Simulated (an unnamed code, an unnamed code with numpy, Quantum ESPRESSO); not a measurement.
# LaSb (invented, zincblende type): band edges in two programs, part 4 of 4

Aim: do two plane-wave programs agree on the gap, masses and deformation potentials of LaSb (invented, zincblende type)?

Quantum ESPRESSO 7.5 and the unnamed code; DFT PBE, scalar-relativistic, plane waves, GBRV ultrasoft pseudopotentials (the session's first sound run).

So far, hole density-of-states mass at 300 K (m_e): step 5 (transport from the interpolated bands, Quantum ESPRESSO) 6.61.

## Step 9: Bands over the whole zone, the unnamed code

This step: DFT PBE, scalar-relativistic, plane waves, PAW (unnamed code).

input.yaml reads:

```yaml
crystal:
  lattice:
    - [0.0, 3.639674833, 3.639674833]
    - [3.639674833, 0.0, 3.639674833]
    - [3.639674833, 3.639674833, 0.0]
  atoms:
    - { symbol: La, position: [0.0, 0.0, 0.0] }
    - { symbol: Sb, position: [0.25, 0.25, 0.25] }
kpoints:
  mp_grid: { grid: [6, 6, 6] }
  band_path:
    path:
      - [[0.0, 0.0, 0.0], [-0.5, -0.5, 0.0], [-0.375, -0.375, 0.25]]
      - [[-0.375, 0.0, 0.375], [0.0, 0.0, 0.0], [0.0, 0.0, 0.5], [-0.5, -0.25, 0.25], [-0.5, -0.5, 0.0]]
    npoints: 8
hamiltonian:
  xc: pbe
scf:
  occupations: { method: gaussian, width: 0.01 }
  n_extra_bands: 8
output:
  eigenvalues: true
  boltztrap: { nscf_kmesh: [16, 16, 16] }
checkpoint:
  read: start.run
  write: ck
  compress: false
  write_wavefunctions: false
  write_every: 100000
```

Command:

```
$ dft run input.yaml --threads 4 --pin off --max-ram 9216MiB --backend cpu --events-out ev --progress --plain --runs-dir out
```

Numbers of over 12 decimals in the logs are rounded to 6 here.

What it wrote:

```text
Warning: checkpoint.read: basis.xc_grid differs: saved 2, current 1 (points along each axis for each point of the dense box; where the key is left out runs that use forces, runs that use the stress, dielectric runs by a finite field, finite-displacement phonons, runs of phonons.displacement_patterns under a GGA or a meta-GGA, phonons by method: dfpt, dielectric runs by the response, runs on support functions, runs on [...]
[...]
--- Band table (eV; the first three rows and the last of 16) ---
  k-point 0: bands = [... 9 lower, -2.3934, 4.4892, 4.4892, 4.4892, 6.9899, 7.5240, 7.5240, 7.5240, ... 4 higher]
  k-point 1: bands = [... 9 lower, -2.2836, 4.2871, 4.5756, 4.5756, 7.2196, 7.4931, 7.4931, 7.5133, ... 4 higher]
  k-point 2: bands = [... 9 lower, -2.0674, 4.1515, 4.7311, 4.7311, 7.3592, 7.4452, 7.4452, 7.4888, ... 4 higher]
  k-point 15: bands = [... 9 lower, -1.8126, 4.0589, 4.8629, 5.3988, 6.7331, 7.4280, 7.4641, 7.5150, ... 4 higher]
[key lines of the parts left out:]
SCF converged after 3 iterations
Free energy (F): -12736.051828 eV
Fermi energy:    6.065952 eV
```

Wall time 6.5 s (4 threads of Arm Neoverse V1, shared host); peak memory 0.44 GiB; 25 s of CPU time.

Numbers from this step:

| Quantity | Value |
| --- | --- |
| free energy | -12736.0518 eV |
| energy per atom | -6368.0259 eV |
| gap on the ground-state mesh | 1.334 eV |
| direct gap on the ground-state mesh | 1.334 eV |

The electronic bands at the labelled points (eV, zero at the Fermi level of the run; v1 is the highest filled band, c1 the lowest empty one):

```csv
point,v3,v2,v1,c1,c2,c3,c4
Γ,-1.58,-1.58,-1.58,0.92,1.46,1.46,1.46
X,-2.33,-0.68,-0.68,0.72,1.35,1.41,1.46
U,-2.00,-1.10,-0.87,0.70,1.38,1.39,1.45
jump to K,-2.00,-1.10,-0.87,0.70,1.38,1.39,1.45
Γ,-1.58,-1.58,-1.58,0.92,1.46,1.46,1.46
L,-1.86,-1.27,-1.27,1.30,1.37,1.38,1.38
W,-1.67,-1.60,-0.66,0.65,1.36,1.40,1.45
X,-2.33,-0.68,-0.68,0.72,1.35,1.41,1.46
```

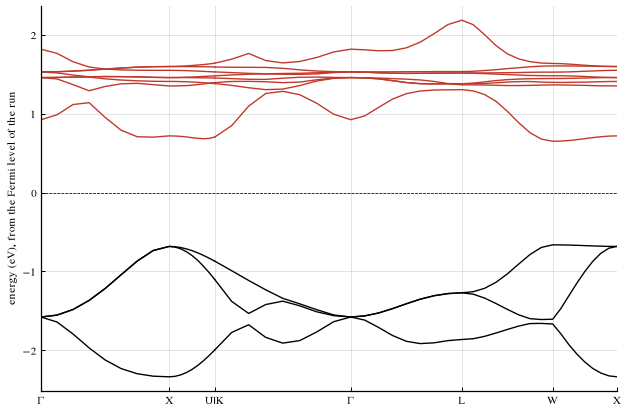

Electronic bands along the path; lines of filled and empty bands in two colours.

The path shows a direct gap of 1.31 eV (valence top at W, conduction bottom at W).

## Step 10: Effective masses, the unnamed code

input.yaml, the sections that differ from step 9:

```yaml
kpoints:
  mp_grid: { grid: [6, 6, 6] }
output:
  eigenvalues: true
  eigenstates:
    kpoints:
      - [0.25, -0.5, -0.25]
      - [0.25, -0.495365822, -0.245365822]
      - [0.254634178, -0.5, -0.245365822]
      - [0.254634178, -0.495365822, -0.25]
      - [0.253276859, -0.496723141, -0.243446283]
      - [0.246723141, -0.496723141, -0.25]
      - [0.253276859, -0.493446283, -0.246723141]
      - [0.246723141, -0.5, -0.246723141]
      [... 204 more points cut here ...]
# crystal, hamiltonian, scf, checkpoint: as in step 9
```

What it wrote:

```text
[...]
Crystal: 2 atoms, lattice volume = 96.431 Å³
Basis set: ecut = 420 eV, 1893 PW (Γ)
Bands: 21, of which v1, the nominal top of the filled ones, is band 13 counted from 1 (12 counted from 0)
Symmetry: 24 space group operations
[...]
k-points: 16 of 216 (time reversal used)
[...]
--- Band table (eV; the first three rows and the last of 16) ---
  k-point 0: bands = [... 9 lower, -2.3934, 4.4892, 4.4892, 4.4892, 6.9899, 7.5240, 7.5240, 7.5240, ... 4 higher]
  k-point 1: bands = [... 9 lower, -2.2836, 4.2871, 4.5756, 4.5756, 7.2196, 7.4931, 7.4931, 7.5133, ... 4 higher]
  k-point 2: bands = [... 9 lower, -2.0674, 4.1515, 4.7311, 4.7311, 7.3592, 7.4452, 7.4452, 7.4888, ... 4 higher]
  k-point 15: bands = [... 9 lower, -1.8126, 4.0589, 4.8629, 5.3988, 6.7331, 7.4280, 7.4641, 7.5150, ... 4 higher]
[key lines of the parts left out:]
SCF converged after 3 iterations
Free energy (F): -12736.051828 eV
Fermi energy:    6.065952 eV
```

Run time: 8.1 s. Hardware: 4 threads; peak memory 0.49 GiB.

This step gave:

```
gap                             : 1.313 eV
least direct gap at the extrema : 1.313 eV
```

Principal masses from central differences at 0.008 and 0.03 1/Å; none where several bands meet, where no mass tensor could be fitted or where the gap at the point is too small for a parabola; further search points (duplicates, points on the flank of a listed extremum, points without a mass tensor) are left out. Band extrema:

```csv
band,point,k1,k2,k3,valleys in the zone,degeneracy,E - E_VBM (eV),direct gap there (eV),m1 (m_e),m2 (m_e),m3 (m_e),DOS mass of one valley (m_e),conductivity mass (m_e),non-parabolicity (1/eV)
conduction,W,0.25,-0.5,-0.25,6,1,1.313,1.313,0.821,0.821,4.56,1.45,1.13,-
conduction,Γ-X 0.82,0,0.4082,0.4082,6,1,1.36,1.487,1.24,1.24,1.51,1.32,1.32,-
valence,W,0.25,-0.5,-0.25,6,1,0,1.313,0.66,0.66,13.9,1.82,0.967,-
```

Cartesian directions of the cell. Directional masses, by row:

```csv
band,point,branch from the edge,offset from the edge (eV),m along 100 (m_e),m along 010 (m_e),m along 001 (m_e),m along 110 (m_e),m along 101 (m_e),m along 011 (m_e),m along 111 (m_e)
conduction,W,1,0,0.82,4.49,0.82,1.39,0.82,1.39,1.13
conduction,Γ-X 0.82,1,0,1.5,1.24,1.24,1.36,1.36,1.24,1.32
valence,W,1,0,0.66,14.1,0.66,1.26,0.66,1.26,0.967
```

The refined gap is 1.313 eV, 21 meV under the value on the ground-state mesh, which misses an extremum. Spin–orbit coupling is left out, and with these heavy atoms it can move the edges and change the masses.

## Step 11: Transport from the interpolated bands, the unnamed code

This step: DFT PBE, scalar-relativistic, plane waves, PAW (unnamed code with numpy post-processing).

Numbers from this step:

```yaml
hole_density_of_states_mass_at_300_k: 6.64 m_e, all valleys
electron_density_of_states_mass_at_300_k: 7.19 m_e, all valleys; rough where light
gap_used: 1.313 eV
```

Mean of the diagonal. The Seebeck coefficient by n-type doping:

```csv
n-type doping (cm^-3),300 K (μV/K),600 K (μV/K),900 K (μV/K)
1.0e17,-940,-991,32.2
1.0e18,-742,-798,-551
3.0e18,-647,-703,-683
1.0e19,-543,-599,-618
3.0e19,-449,-504,-527
1.0e20,-346,-401,-424
3.0e20,-254,-306,-328
1.0e21,-155,-201,-223
```

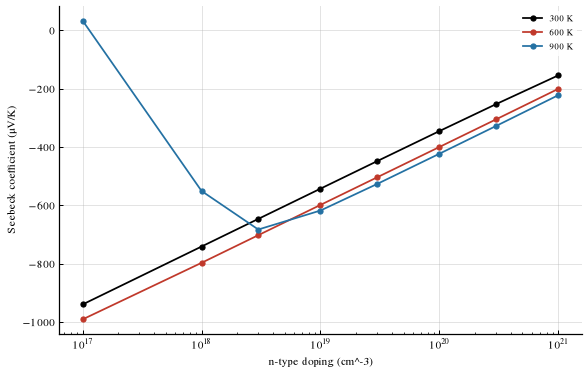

Seebeck coefficient against n-type doping.

Mean of the diagonal. Seebeck coefficient against p-type doping:

```csv
p-type doping (cm^-3),300 K (μV/K),600 K (μV/K),900 K (μV/K)
1.0e17,913,972,226
1.0e18,715,776,649
3.0e18,620,681,691
1.0e19,516,578,609
3.0e19,422,483,516
1.0e20,319,379,413
3.0e20,225,285,318
1.0e21,127,182,215
```

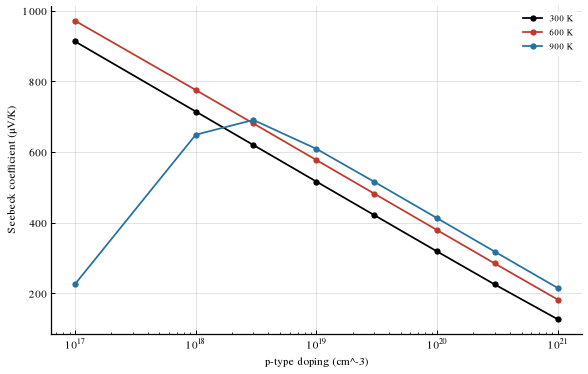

Seebeck coefficient, plotted against p-type doping.

Settings: bands on 16×16×16 points, 940 star functions (5 a point), sums on 99×99×99; no shift of the gap.

The thermal density-of-states mass of electrons, 7.2 mₑ, differs from 4.8 mₑ from the curvature and the valley count: further valleys within a few kT add their states.

## Step 12: Deformation potentials, the unnamed code

Numbers from this step:

```yaml
bulk_modulus: 32.6 GPa
conduction_volume_potential: 3.409 eV, from the deepest semicore band
valence_volume_potential: 2.386 eV, from the deepest semicore band
c11: 33.3 GPa
c12: 32.2 GPa
c44: 3.4 GPa
u_of_the_delta_valleys: -2.282 eV, Herring-Vogt Xi_u of that conduction valley
effective_acoustic_potentials: 3.41 eV, electrons, as the scattering model takes them: the volume part, with a shear part where a uniaxial potential or b and d were obtained; below cubic symmetry the r.m.s. over the strain directions that were run, each counted once
pressure_coefficient_of_the_gap: -31.4 meV/GPa
```

Central differences at +-0.005; hydro per unit volume strain; trig: xy = yz = xz; mean over a degenerate set; potential at the nuclei: smooth potential under a Gaussian of 0.2 Å, mean over atoms; neither reference gives absolute potentials. Deformation, by row:

```csv
strain,band,point,kx (Å⁻¹),ky (Å⁻¹),kz (Å⁻¹),"dE/d(strain), from the electrostatic potential at the nuclei (eV)",the same from the deepest semicore band (eV),lowest branch less the mean (eV),highest branch less the mean (eV)
hydro,conduction,W,-0.863,-0.432,0,2.004,3.409,-,-
hydro,conduction,"(0.13,-0.53,-0.34)",-0.863,-0.284,0.054,1.956,3.36,-,-
hydro,conduction,Γ-X 0.82,0.705,0,0,1.891,3.295,-,-
hydro,valence,W,-0.863,-0.432,0,0.982,2.386,-,-
zz,conduction,W,-0.863,-0.432,0,1.612,3.031,-,-
zz,conduction,W,-0.863,0,-0.432,2.729,4.148,-,-
zz,conduction,"(0.13,-0.53,-0.34)",-0.863,-0.284,0.054,2.173,3.592,-,-
zz,conduction,"(0.13,-0.53,-0.34)",-0.863,0.054,-0.284,2.638,4.057,-,-
zz,conduction,"(0.13,-0.53,-0.34)",-0.284,0.054,-0.863,0.997,2.416,-,-
zz,conduction,Γ-X 0.82,0.705,0,0,2.632,4.051,-,-
zz,conduction,Γ-X 0.82,0,0,0.705,0.35,1.769,-,-
zz,valence,W,-0.863,-0.432,0,1.673,3.092,-,-
zz,valence,W,-0.863,0,-0.432,-0.449,0.97,-,-
trig,conduction,W,-0.863,-0.432,0,-0.001,-0.003,-,-
trig,conduction,"(0.13,-0.53,-0.34)",-0.863,-0.284,0.054,0.138,0.137,-,-
trig,conduction,Γ-X 0.82,0.705,0,0,-0.008,-0.01,-,-
trig,valence,W,-0.863,-0.432,0,-0.002,-0.004,-,-
```

One per cent more volume, by uniform scaling, moves the gap of 1.31 eV by +10 meV.

## Step 13: Zone-centre phonons and dielectric response, the unnamed code

The force constants come from the linear response of the density to a displacement.

This step: DFT PBE, scalar-relativistic, plane waves, PAW (unnamed code).

input.yaml, the sections that differ from step 10:

```yaml
scf:
  occupations: { method: fixed }
output:
  eigenvalues: true
phonons:
  method: dfpt
  dielectric: true
  rigid_motions: translations
# crystal, kpoints, hamiltonian: as in step 10
# checkpoint: removed
```

What it wrote:

```text
[...]
Crystal: 2 atoms, lattice volume = 96.431 Å³
Basis set: ecut = 420 eV, 1893 PW (Γ), exchange–correlation on 72×72×72 points (8 copies of the dense FFT grid, shifted against one another)
Bands: 17, of which v1, the nominal top of the filled ones, is band 13 counted from 1 (12 counted from 0)
Symmetry: 24 space group operations
k-points: 46 of 216 (irreducible under 4 space group operations, time reversal used)
[...]
optical modes at Γ + LO–TO along q̂ = [1.0000, 0.0000, 0.0000]:
      ω (cm⁻¹)  modes    IR ((D/Å)²/amu)
[...]
optical modes at Γ + LO–TO along q̂ = [0.0000, 1.0000, 0.0000]:
      ω (cm⁻¹)  modes    IR ((D/Å)²/amu)
        132.36      2             6.6574
        162.30      1             3.3287
  optical modes at Γ + LO–TO along q̂ = [0.0000, 0.0000, 1.0000]:
      ω (cm⁻¹)  modes    IR ((D/Å)²/amu)
        132.36      2             6.6574
        162.30      1             3.3287
[key lines of the parts left out:]
SCF converged after 8 iterations
Free energy (F): -12736.051821 eV
Fermi energy:    5.398807 eV
```

Elapsed: 24 s, on 4 threads; peak memory 0.73 GiB; 88 s of CPU time.

Numbers from this step:

```yaml
vbm_k: -0.5, 0.1667, -0.3333
cbm_k: -0.5, 0.1667, -0.3333
gamma_frequencies: 0, 0, 0, 132.4, 132.4, 132.4 cm⁻¹ (negative: imaginary), no LO-TO term
point_group: -43m
```

ε∞:

```
8.34 0.00 0.00
0.00 8.34 0.00
0.00 0.00 8.34
```

ε₀ (ions relaxed, fixed cell):

```
12.55  0.00  0.00
 0.00 12.55  0.00
 0.00  0.00 12.55
```

Born charge (rows field, columns displacement) (e), principal values of the symmetric part by kind of site:

```csv
atom,atoms with these values,low,middle,high,mean
La1,1,3.06,3.06,3.06,3.06
Sb2,1,-3.06,-3.06,-3.06,-3.06
```

In full for La1:

```
3.06 0.00 0.00
0.00 3.06 0.00
0.00 0.00 3.06
```

The ions raise the dielectric constant from 8.34 to 12.5, as means over the axes. At Γ itself the modes leave out the LO-TO term; with it the longitudinal polar modes lie above their transverse partners.

## Step 14: Summary of results

- gap: 1.31 (Quantum ESPRESSO), 1.31 (unnamed code) eV
- electron conductivity mass: 1.06 (Quantum ESPRESSO), 1.13 (unnamed code) mₑ
- Seebeck, n-type 1e19 cm⁻³, 300 K: -538 (Quantum ESPRESSO), -543 (unnamed code) µV/K
- Seebeck, p-type 1e19 cm⁻³, 300 K: 516 (Quantum ESPRESSO), 516 (unnamed code) µV/K
- volume deformation potential of the gap: 1.02 (Quantum ESPRESSO), 1.02 (unnamed code) eV
- pressure coefficient of the gap: -31.2 (Quantum ESPRESSO), -31.4 (unnamed code) meV/GPa
- bulk modulus: 32.8 (Quantum ESPRESSO), 32.6 (unnamed code) GPa
- C44: 3.6 (Quantum ESPRESSO), 3.4 (unnamed code) GPa
- ε∞: 8.26 (Quantum ESPRESSO), 8.34 (unnamed code)
- static dielectric constant: 12.3 (Quantum ESPRESSO), 12.5 (unnamed code)

In words: The gaps differ by 5 meV. Among the quantities of the table that exceed 0.2 in their units, and the masses, the largest relative difference is in the electron conductivity mass (6 %), and the median over these 10 is 0.8 %. The programs use different potentials, which explains part of the differences. Potentials of a single edge depend on each program's reference level, so only differences of edges are ranked here. The runs shown took, of CPU time, 2.4 min in the unnamed code, on shared hosts. The structure was relaxed in Quantum ESPRESSO beforehand. The strained runs behind the potentials are not shown. Semilocal functionals usually give gaps that are too small, and light masses that are too light along with them. Spin–orbit coupling is left out, which can shift and split bands of the heavier elements. The structure was built on a prototype and is not known to exist; its stability against other structures was not tested.

[Launcher and loader lines and one remark on files are left out of these logs.]

[Logs are printed without paths, hosts, clocks, repeated set-up lines and the standing remarks that a program may print on its own settings, such as how far it seeks lower states.]

[Hosts, paths, dates, database ids (printed as entryN), source tags and the programs' standing remarks are cut or masked in the printed files.]
